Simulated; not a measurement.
**Run report: OF₂ (charge +1), frequency calculation**

System: OF₂, charge +1, multiplicity 2, SMILES F[O+]F.
Method: HF/STO-3G, UHF.

The geometry was optimised with HF/STO-3G. Figures and captions count atoms from 1; the log counts them from 0 in places.

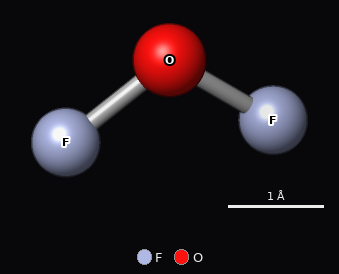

The structure (ball-and-stick view, seen at a tilt). Bond lengths as drawn: F–O 1.41 Å.

Key numbers:

| quantity | value |
| --- | --- |
| outcome | converged |
| total energy | −269.450357 hartree |
| basis functions | 15 |
| largest force | 0.000 eV/Å |
| ⟨S²⟩ | 1.040 |
| zero-point energy | 0.003652 hartree |
| wavenumbers, lowest and highest | 409 and 682 cm⁻¹ |
| hardware | 1 thread of Intel Xeon @ 2.50GHz (Skylake/Cascade Lake), 32 GiB of memory available, shared host |
| wall time | 1 s |
| peak memory | 0.088 GiB |

⟨S²⟩ is 1.04 against 0.75 for a pure state: the solution is spin-contaminated.

The input:
```yaml
crystal:
  periodic: [false, false, false]
  atoms:
    - symbol: F
      position_ang: [0.981493, -0.341656, 0.503623]
    - symbol: O
      position_ang: [0.000716, 0.562987, 0.062038]
    - symbol: F
      position_ang: [-0.982209, -0.221321, -0.565671]
basis:
  gaussian:
    orbitals: STO-3G
hamiltonian:
  xc: hf
phonons:
  temperatures: {t_min: 298.15, t_max: 298.15, t_step: 1}
total_charge: 1
magnetization:
  spin_polarized: true
  initial_magnetization: 1
```

Launch command:
```bash
dft run job.yaml --threads 1 --pin off --max-ram 3480MiB --events-out events.jsonl --progress --plain --runs-dir runs
```

Log:
```
Functional definition: HF
  name "HF"
  exchange = exact_x
  correlation = 0
220 factors; integrals over basis functions are off by at most 3.5e-6 eV
mean field evaluation 1: about -7324.9324 eV, gradient 3.0e1 eV
mean field evaluation 2: about -7325.0631 eV, gradient 3.0e1 eV
mean field evaluation 4: about -7331.0966 eV, gradient 3.6e0 eV
mean field evaluation 8: about -7331.9545 eV, gradient 1.0e0 eV
mean field evaluation 16: about -7332.1358 eV, gradient 6.6e-4 eV
mean field evaluation 32: about -7327.2628 eV, gradient 9.9e-1 eV
mean field -7332.11775123 eV, -269.4503574698 hartree, gradient 2.7e-5 eV, S^2 1.039597; 0 other end points of the search recorded, 0 dependent functions left out
the calculation of the forces begins
reference -7332.11775123 eV, -269.4503574698 hartree; 13, 12 occupied and 2, 3 virtual orbitals, 220 factors
these checks for a lower state are left out or cut short: stability, starts, cluster_reference, orbital_swaps, neighbouring_geometries, increment
220 factors; integrals over basis functions are off by at most 3.5e-6 eV
mean field -7332.11772126 eV, -269.4503563686 hartree, gradient 1.1e-6 eV, S^2 1.044495; 0 other end points of the search recorded, 0 dependent functions left out
the calculation of the forces begins
reference -7332.11772126 eV, -269.4503563686 hartree; 13, 12 occupied and 2, 3 virtual orbitals, 220 factors
these checks for a lower state are left out or cut short: stability, starts, cluster_reference, orbital_swaps, neighbouring_geometries, increment
220 factors; integrals over basis functions are off by at most 3.5e-6 eV
mean field -7332.11772048 eV, -269.4503563397 hartree, gradient 1.0e-6 eV, S^2 1.034765; 0 other end points of the search recorded, 0 dependent functions left out
the calculation of the forces begins
reference -7332.11772048 eV, -269.4503563397 hartree; 13, 12 occupied and 2, 3 virtual orbitals, 220 factors
these checks for a lower state are left out or cut short: stability, starts, cluster_reference, orbital_swaps, neighbouring_geometries, increment
220 factors; integrals over basis functions are off by at most 3.5e-6 eV
mean field -7332.11774269 eV, -269.4503571559 hartree, gradient 1.1e-6 eV, S^2 1.042593; 0 other end points of the search recorded, 0 dependent functions left out
the calculation of the forces begins
reference -7332.11774269 eV, -269.4503571559 hartree; 13, 12 occupied and 2, 3 virtual orbitals, 220 factors
these checks for a lower state are left out or cut short: stability, starts, cluster_reference, orbital_swaps, neighbouring_geometries, increment
220 factors; integrals over basis functions are off by at most 3.5e-6 eV
mean field evaluation 64: about -7331.9224 eV, gradient 3.0e-1 eV
mean field -7332.11774281 eV, -269.4503571603 hartree, gradient 1.1e-6 eV, S^2 1.036631; 0 other end points of the search recorded, 0 dependent functions left out
the calculation of the forces begins
reference -7332.11774281 eV, -269.4503571603 hartree; 13, 12 occupied and 2, 3 virtual orbitals, 220 factors
these checks for a lower state are left out or cut short: stability, starts, cluster_reference, orbital_swaps, neighbouring_geometries, increment
220 factors; integrals over basis functions are off by at most 3.5e-6 eV
mean field -7332.11772326 eV, -269.4503564419 hartree, gradient 1.1e-6 eV, S^2 1.044194; 0 other end points of the search recorded, 0 dependent functions left out
the calculation of the forces begins
reference -7332.11772326 eV, -269.4503564419 hartree; 13, 12 occupied and 2, 3 virtual orbitals, 220 factors
these checks for a lower state are left out or cut short: stability, starts, cluster_reference, orbital_swaps, neighbouring_geometries, increment
220 factors; integrals over basis functions are off by at most 3.5e-6 eV
mean field -7332.11772272 eV, -269.4503564220 hartree, gradient 1.0e-6 eV, S^2 1.035080; 0 other end points of the search recorded, 0 dependent functions left out
the calculation of the forces begins
reference -7332.11772272 eV, -269.4503564220 hartree; 13, 12 occupied and 2, 3 virtual orbitals, 220 factors
Total energy: -7332.11775123 eV, -269.4503574698 hartree
Atom 0 at     0.981493    -0.341656     0.503623 Å, force    -0.000016     0.000071    -0.000001 eV/Å
Atom 1 at     0.000716     0.562987     0.062038 Å, force    -0.000000    -0.000140    -0.000015 eV/Å
Atom 2 at    -0.982209    -0.221321    -0.565671 Å, force     0.000016     0.000069     0.000017 eV/Å
Dipole moment:     0.000088     0.068832     0.007585 e Å
Vibrations: 408.67 512.65 681.65 cm⁻¹, zero-point energy 0.099371 eV
```

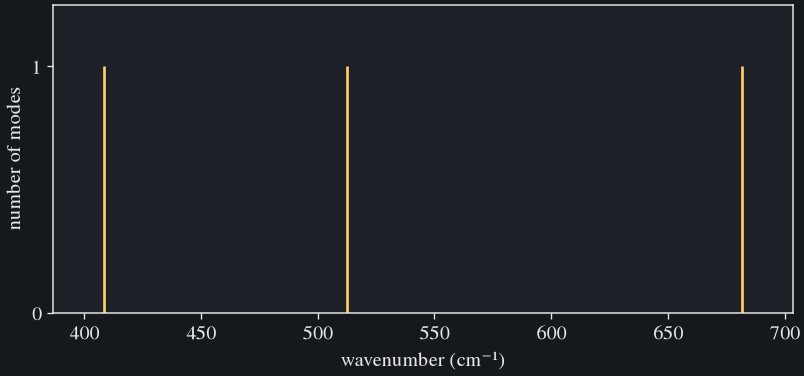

Harmonic vibrational wavenumbers from the force constants; neighbouring modes closer than 3 cm⁻¹ are counted in one stick. 3 modes from 409 to 682 cm⁻¹, none imaginary.

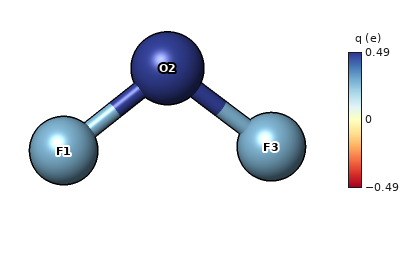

Mulliken charges, as the colour of each atom (ball-and-stick view, seen at a tilt; atoms are numbered from 1 in the order of the input). By element: F +0.27 and O +0.47 e.
